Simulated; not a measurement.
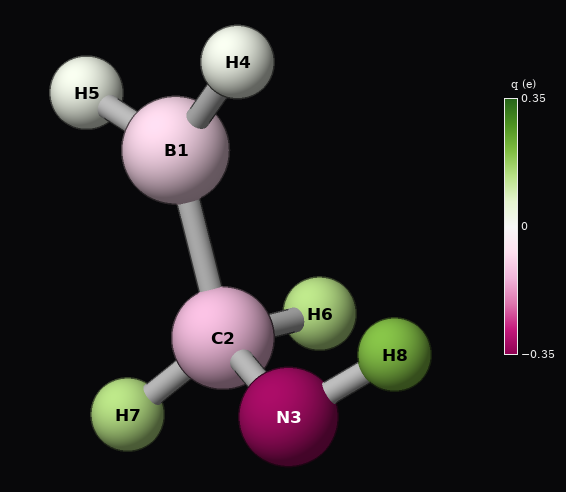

Atoms are coloured by their Mulliken charges. State: neutral, doublet. The geometry was computed by an optimisation with PBE0-D4/def2-TZVP. No frequency run is at hand to confirm it as a minimum. Level of theory: UKS PBE0-D4/def2-TZVP.

Give the Mulliken charges atom by atom.

```csv
atom,value (e)
B1,−0.08
C2,−0.13
N3,−0.32
H4,0.02
H5,0.03
H6,0.14
H7,0.14
H8,0.20
```

Mulliken values depend strongly on the basis set and can even reverse the polarity of a bond.

Run time: the PBE0-D4/def2-TZVP relaxation behind this (8 atoms in its input) took 53 s of wall time on 2 threads of Intel Xeon Platinum 8259CL. The host was shared with other jobs. The program was a development build.
